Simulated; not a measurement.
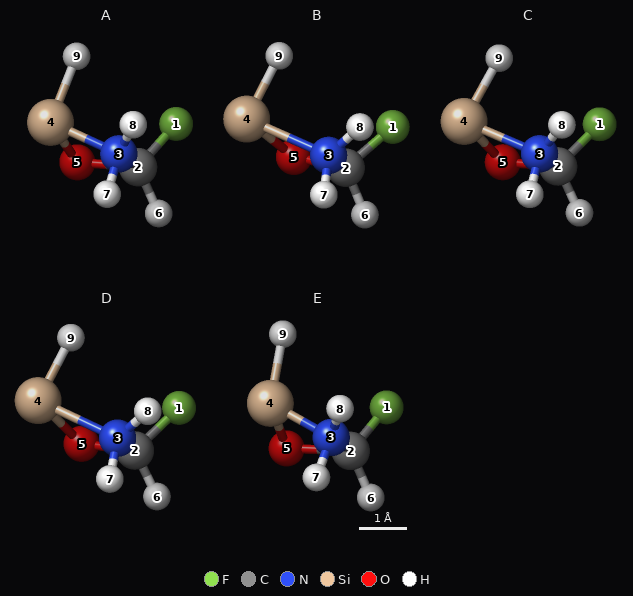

5 geometries from one relaxation of CH4FNOSi, in shuffled order. Style: ball-and-stick. Shown from a free direction.

The run was meant to prepare an end point of a later path (hydrogen shift) calculation, from a guessed geometry; whether the relaxed structure still is that end point isn't judged here.

These are results of an electronic-structure code, RKS B3LYP-D4/def2-SVP, not measurements. Set-up: no spin polarisation; force threshold 0.02 eV/Å; at most 50 steps.

> Order the frames from highest to lowest energy.

E, A, C, D, B. They are steps 0, 1, 2, 3, 9, at +89.5 kcal/mol, +39.2 kcal/mol, +9.52 kcal/mol, +1.91 kcal/mol relative to the last. Over 8 accepted moves (9 points after the start) the energy falls by 89.5 kcal/mol. Largest force component: 12 eV/Å at the start, 0.013 eV/Å at the end. The line search rejected the trial step at point 4 of the run, counted from 0. The atom that moves furthest after the best rigid fit is Si4 (0.56 Å). By element the largest moves are Si 0.56 Å, H 0.49 Å, O 0.30 Å, F 0.25 Å, N 0.13 Å, C 0.11 Å. Near-neighbour distances that change, for instance: N3–Si4 1.598 → 2.121 Å, Si4–O5 1.665 → 1.815 Å, C2–O5 1.466 → 1.331 Å, F1–C2 1.307 → 1.380 Å. Bond angles that change, for instance: C2–N3–H8 142.6° → 111.6°, N3–Si4–H9 111.7° → 87.4°, Si4–N3–H8 97.5° → 120.9°.

The B3LYP-D4/def2-SVP relaxation behind this (9 atoms in its input) took 38 s (wall time) on 2 threads of Intel Xeon Platinum 8488C (Sapphire Rapids), with a peak memory of 0.21 GiB. Launch command: `dft run input.yaml --threads 2 --pin off --max-ram 3072MiB --backend cpu --events-out ev --progress --plain --runs-dir out`. The host was shared, and the program was a development build.
